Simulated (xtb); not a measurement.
**SnSiH3ClF2 (SMILES [F][Sn]([F])([SiH3])[Cl]): GFN2-xTB**

What is the vertical ionisation energy of SnSiH3ClF2 at GFN2-xTB? 

The calculation is run with xtb 6.7.1.

18 further runs of the same task are left out: 18 set aside as unsound or not needed.

## Step 1: The system as given

SnSiH3ClF2 has 8 atoms, charge 0, and is taken as a singlet. SMILES: `[F][Sn]([F])([SiH3])[Cl]`. The coordinates come from a PBE0-D4/def2-TZVP relaxation.

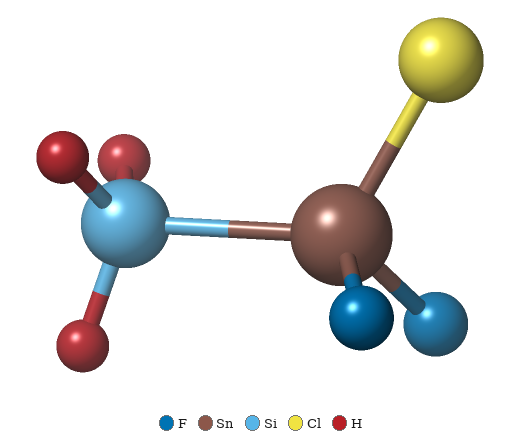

The structure, seen from a chosen angle (fluorine blue, tin brown, silicon blue, chlorine yellow, hydrogen red).

## Step 2: Energy and forces at GFN2-xTB

File input.xyz:

```xyz
8
ClF2H3SiSn
F      1.750700     0.213100    -1.883200
Sn     0.869500     0.675600    -0.256500
F      2.287700     0.595000     1.015800
Si    -1.056300    -0.917700     0.311300
Cl     0.371200     2.915500    -0.459200
H     -0.482700    -2.280700     0.371000
H     -1.594800    -0.480000     1.618400
H     -2.053100    -0.777800    -0.773600
```

Started as:

```console
$ xtb input.xyz --grad -u 0 > xtb.out
```

The log of the run:

```text
* xtb version 6.7.1
[...]
          :  # basis functions                  41          :
[...]
          :  # electrons                        32          :
[...]
          :  Hamiltonian                  GFN2-xTB          :
[...]
          :  net charge                          0          :
          :  unpaired electrons                  0          :
[...]
   *** convergence criteria satisfied after 19 iterations ***
[...]
         ::                     SUMMARY                     ::
         :::::::::::::::::::::::::::::::::::::::::::::::::::::
         :: total energy             -19.494394163837 Eh    ::
         :: gradient norm              0.049506001829 Eh/a0 ::
         :: HOMO-LUMO gap              3.043804657582 eV    ::
         ::.................................................::
         :: SCC energy               -19.526552822176 Eh    ::
         :: -> isotropic ES            0.048562905220 Eh    ::
         :: -> anisotropic ES         -0.002915336486 Eh    ::
         :: -> anisotropic XC         -0.004334280622 Eh    ::
         :: -> dispersion             -0.005684348469 Eh    ::
         :: repulsion energy           0.032158658339 Eh    ::
         :: add. restraining           0.000000000000 Eh    ::
         :: total charge              -0.000000000000 e     ::
         :::::::::::::::::::::::::::::::::::::::::::::::::::::
[...]
        16        2.0000           -0.4224601             -11.4957 (HOMO)
        17                         -0.3106023              -8.4519 (LUMO)
[...]
     #   Z          covCN         q      C6AA      α(0)
     1   9          0.710    -0.339    12.780     4.221
     2  50          3.161     0.464   352.717    36.333
     3   9          0.710    -0.339    12.781     4.222
     4  14          3.673     0.490    97.592    18.930
     5  17          0.809    -0.211   105.707    15.728
     6   1          0.913    -0.016     3.345     2.861
     7   1          0.913    -0.025     3.531     2.939
     8   1          0.913    -0.025     3.534     2.940
[...]
molecular dipole:
                 x           y           z       tot (Debye)
 q only:       -2.761      -1.812       0.751
   full:       -2.614      -1.780       0.719       8.243
molecular quadrupole (traceless):
[...]
          | TOTAL ENERGY              -19.494394163837 Eh   |
          | GRADIENT NORM               0.049506001829 Eh/α |
          | HOMO-LUMO GAP               3.043804657582 eV   |
           -------------------------------------------------
[...]
```

Standard error:

```text
normal termination of xtb
```

It took 0.038 s on 1 thread of Arm Neoverse N1, shared host.

## Step 3: The doublet cation at the same level

File .CHRG:

```
1
```

File .UHF:

```
1
```

File coord:

```
$coord
      3.308343526382      0.402700637158     -3.558732237895  f
      1.643116865362      1.276698969797     -0.484714750967  sn
      4.323126455306      1.124387044152      1.919583797395  f
     -1.996117705442     -1.734201664569      0.588271742596  si
      0.701466337461      5.509496516346     -0.867762236428  cl
     -0.912170800357     -4.309898372434      0.701088392236  h
     -3.013735223553     -0.907068539820      3.058332760094  h
     -3.879796706469     -1.469828979734     -1.461892130010  h
$end
```

Started as:

```console
$ xtb coord --grad --json > xtb.out
```

The log of the run:

```text
* xtb version 6.7.1
[...]
          :  # basis functions                  41          :
[...]
          :  # electrons                        31          :
[...]
          :  Hamiltonian                  GFN2-xTB          :
[...]
          :  net charge                          1          :
          :  unpaired electrons                  1          :
[...]
   *** convergence criteria satisfied after 22 iterations ***
[...]
         ::                     SUMMARY                     ::
         :::::::::::::::::::::::::::::::::::::::::::::::::::::
         :: total energy             -18.975429776797 Eh    ::
         :: gradient norm              0.057789887471 Eh/a0 ::
         :: HOMO-LUMO gap              3.173429870670 eV    ::
         ::.................................................::
         :: SCC energy               -19.007588435135 Eh    ::
         :: -> isotropic ES            0.119490420070 Eh    ::
         :: -> anisotropic ES         -0.008187734626 Eh    ::
         :: -> anisotropic XC         -0.012029558021 Eh    ::
         :: -> dispersion             -0.004964289835 Eh    ::
         :: repulsion energy           0.032158658338 Eh    ::
         :: add. restraining           0.000000000000 Eh    ::
         :: total charge               1.000000000000 e     ::
         :::::::::::::::::::::::::::::::::::::::::::::::::::::
[...]
        16        1.0003           -0.6161517             -16.7663 (HOMO)
        17                         -0.4995302             -13.5929 (LUMO)
[...]
     #   Z          covCN         q      C6AA      α(0)
     1   9          0.710    -0.220    11.456     3.997
     2  50          3.161     0.525   349.094    36.146
     3   9          0.710    -0.220    11.456     3.997
     4  14          3.673     0.578    95.461    18.722
     5  17          0.809     0.087    96.535    15.030
     6   1          0.913     0.095     1.831     2.117
     7   1          0.913     0.078     2.003     2.214
     8   1          0.913     0.078     2.005     2.215
[...]
molecular dipole:
                 x           y           z       tot (Debye)
 q only:       -2.533      -0.786       0.562
   full:       -2.206      -0.279       0.435       5.758
molecular quadrupole (traceless):
[...]
          | TOTAL ENERGY              -18.975429776797 Eh   |
          | GRADIENT NORM               0.057789887471 Eh/α |
          | HOMO-LUMO GAP               3.173429870670 eV   |
           -------------------------------------------------
[...]
```

Standard error:

```text
normal termination of xtb
```

Run time: 0.043 s. Hardware: 1 thread of Arm Neoverse N1, shared host.

## Step 4: Summary of results

Level: GFN2-xTB.

```
                                          quantity          value
                  singlet SnSiH3ClF2: total energy   -19.49439 Eh
                 singlet SnSiH3ClF2: dipole moment         8.24 D
                   singlet SnSiH3ClF2: HOMO energy      -11.50 eV
                   singlet SnSiH3ClF2: LUMO energy       -8.45 eV
                 singlet SnSiH3ClF2: HOMO–LUMO gap        3.04 eV
             singlet SnSiH3ClF2: dispersion energy  -14.92 kJ/mol
      singlet SnSiH3ClF2: largest force on an atom     1.663 eV/Å
singlet SnSiH3ClF2: mean polarisability (D4 model)     88.2 bohr³
                      doublet cation: total energy   -18.97543 Eh
       doublet cation: HOMO energy (partly filled)      -16.77 eV
                       doublet cation: LUMO energy      -13.59 eV
                 doublet cation: dispersion energy  -13.03 kJ/mol
          doublet cation: largest force on an atom     2.358 eV/Å
    doublet cation: mean polarisability (D4 model)     84.4 bohr³
vertical ionisation energy (to the doublet cation)      14.122 eV
```

In words: Removing an electron at fixed nuclei costs 14.12 eV (1363 kJ/mol). The largest force (singlet SnSiH3ClF2) is 1.66 eV/Å: the shape isn't a stationary point for this species at this level. xTB total energies overstate such differences by several eV unless an empirical shift is taken off; none is applied here. Mulliken charges (singlet SnSiH3ClF2) run from -0.34 on F3 to +0.49 on Si4. Mulliken charges (doublet cation) run from -0.22 on F3 to +0.58 on Si4.
